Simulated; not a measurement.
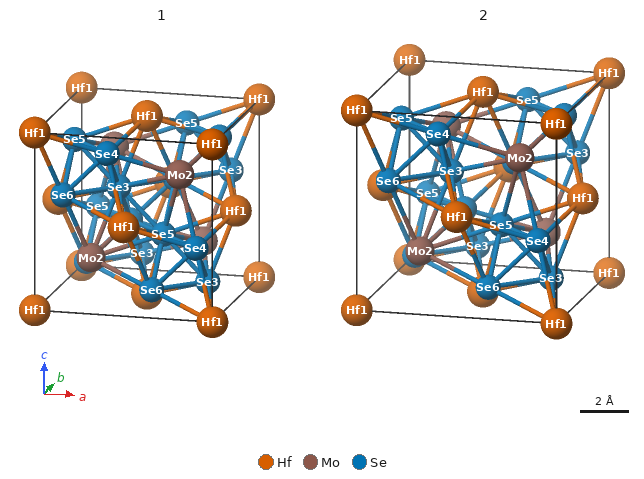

Two geometries of a crystal of HfMoSe4 (a generated structure, set up in F-43m) (coarse preliminary run), drawn at one scale. One is the start of a relaxation, the other its converged end. The picture is a ball-and-stick view of the conventional cell (4 times the calculation's cell), seen slightly off an axis. Lengths and directions refer to the drawn axes.

The calculation used DFT PBE, scalar-relativistic, plane waves, PAW. Settings: plane-wave cutoff 420 eV; k-point mesh 4 × 4 × 4; occupations gaussian; smearing width 0.1 eV; collinear spin; cell and atoms relaxed; force threshold 0.04 eV/Å; at most 70 steps.

Which of the two is the end point?

Answer. Structure 1 is the relaxed one. The energy falls by 336 meV per atom in 4 accepted moves (6 points after the start). The largest force component goes from 0.046 to 0.019 eV/Å. Pressure: −10.56 GPa at the start and 0.20 GPa at the end. The line search rejected the trial step at point 3 of the run, counted from 0. At 1 point the geometry stayed and the basis and grid were re-selected for the new cell (energy shift of 0.6 meV per atom at most each time). The atoms keep their places relative to the cell (all moves are under 0.005 Å). Cell: a = b = c 8.751 → 7.783 Å (−11.1 %). Volume −29.6 %. Some distances before and after: Hf1–Se3 3.627 → 3.226 Å, Mo2–Se3 3.628 → 3.227 Å, Se3–Se4 3.090 → 2.747 Å. The space group stays F-43m (No. 216). The program noted that the starting moments weren't kept. The run may lie on a higher electronic state than the lowest, so the end point isn't shown to be the ground-state structure.

Timing: the PBE cell relaxation behind this (6 atoms in its input) needed 4 min on one thread of Arm Neoverse V1, with a peak memory of 0.61 GiB. Launch command: `dft run input.yaml --threads 1 --pin off --max-ram 2560MiB --backend cpu --events-out ev --progress --plain --runs-dir out`. The host was shared, so the time is rough. The program was a development build.
